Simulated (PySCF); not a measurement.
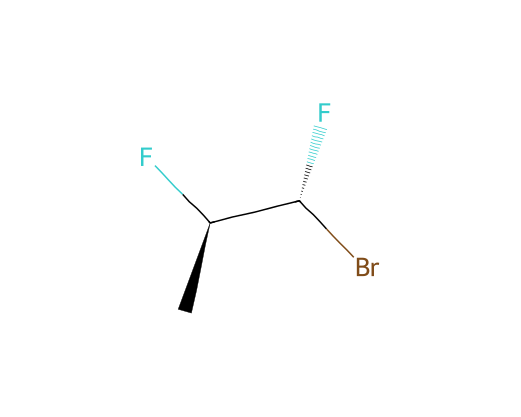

A structural formula.

**Transcribe the drawing into SMILES.**

C[C@@H](F)[C@H](F)Br

**What is the molecular formula?**

C3H5BrF2.

**An optimisation with GFN2-xTB gave a structure of which point group?**

C1.

More results for the same structure follow; atom numbers are the same in all pictures, views and colours differ. The computed structure is the end point of a GFN2-xTB optimisation. No frequency run is at hand to confirm it as a minimum.

### Dipole moment

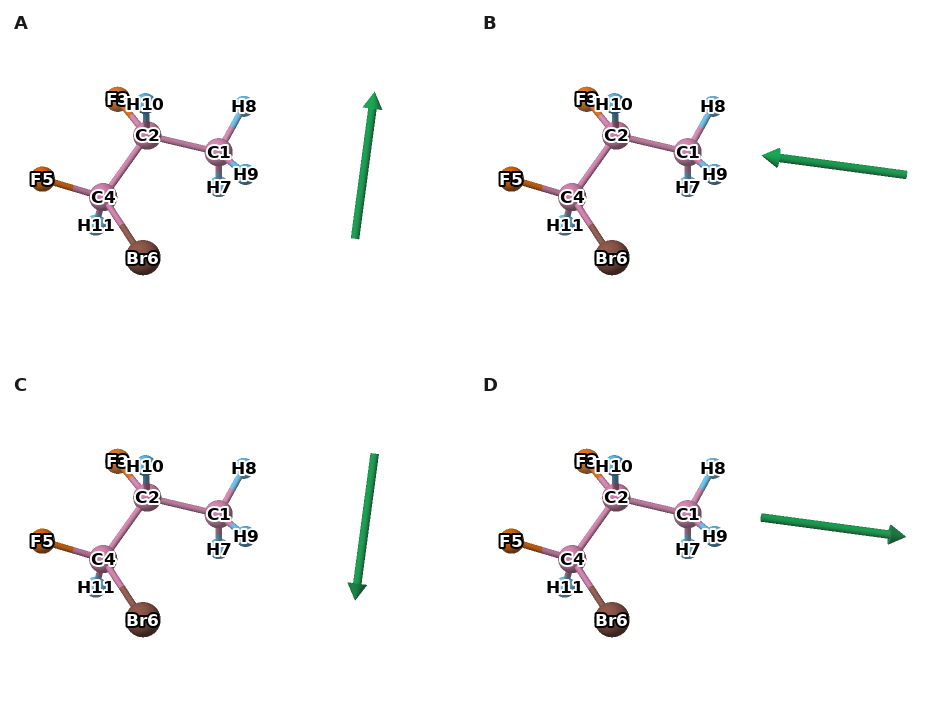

The same molecule four times, each with an arrow. No frequency run is at hand to confirm it as a minimum. Level of theory: B3LYP/def2-SVPD, gas phase (PySCF 2.14.0).

**Which arrow points along the dipole moment, from the negative to the positive end?**

D. The dipole moment is 1.96 D; it points from the side of F5 to the side of H8, H9 (the outermost atoms at the two ends).

### Excitation

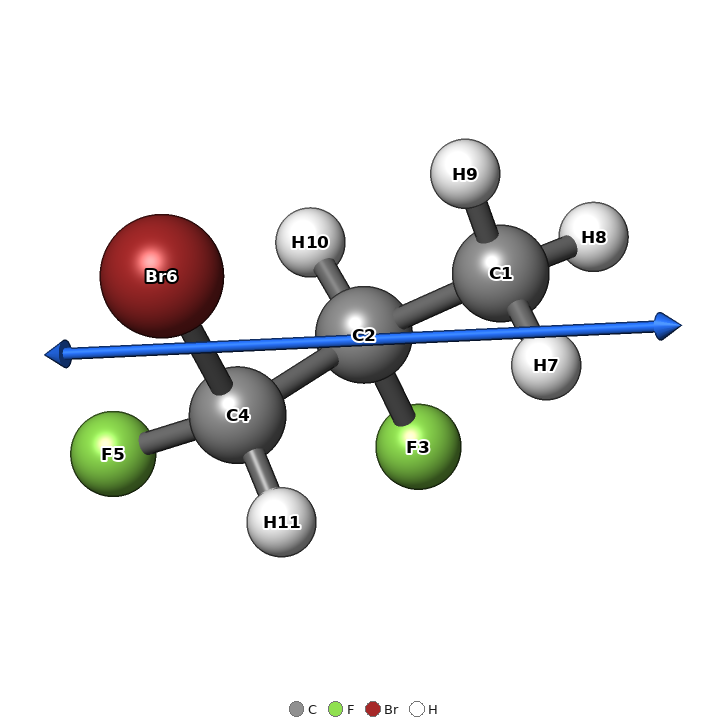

The double arrow shows the direction of the transition dipole to excited singlet state 5 (its length means nothing). No frequency run is at hand to confirm it as a minimum. Method: TDDFT B3LYP/def2-SVPD, vertical, gas phase, core orbitals frozen in the response (PySCF 2.14.0).

**Give its energy, strength and character.**

7.91 eV (157 nm), oscillator strength 0.069, mainly HOMO−1 → LUMO+1 (weight 0.93); transition dipole 1.51 D.

### Polarisability

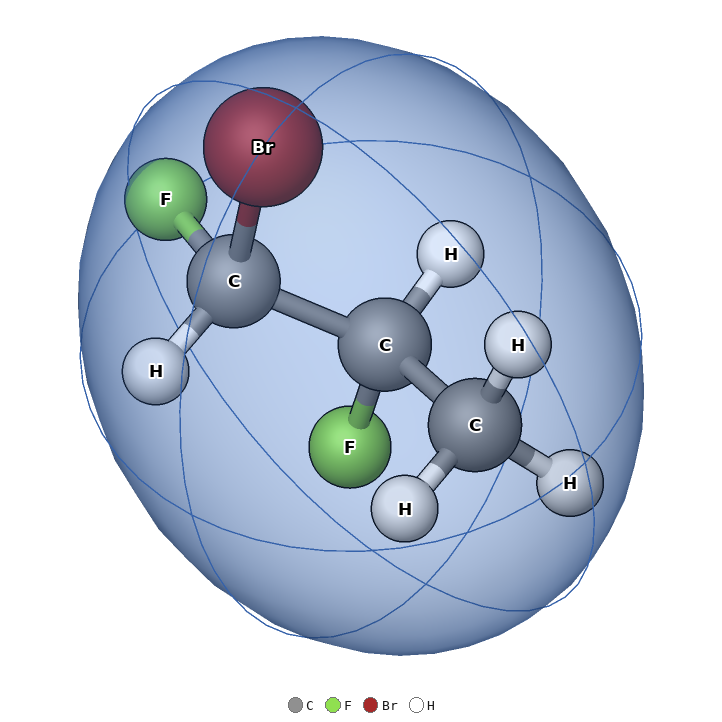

The ellipsoid shows the static dipole polarisability: its half-axes are proportional to the principal values. No frequency run is at hand to confirm it as a minimum. Level of theory: B3LYP/def2-SVPD (PySCF 2.14.0).

**Give the principal values, the mean and the anisotropy.**

Principal values 52.7, 59.9, 71.8 bohr³; mean 61.5 bohr³ (9.11 Å³); anisotropy 16.6 bohr³, so the longest axis is 1.36 times the shortest.

The geometry is semi-empirical. Around Br such bond lengths and angles can be off by a tenth of an ångström or more and by several degrees, and values that hang on the shape move with them.

Run time: the TDDFT B3LYP/def2-SVPD run behind this (11 atoms in its input) took 41 s of wall time on one thread of Intel Xeon at 2.7 GHz, with a peak memory of 0.8 GiB. The host was shared with other jobs.
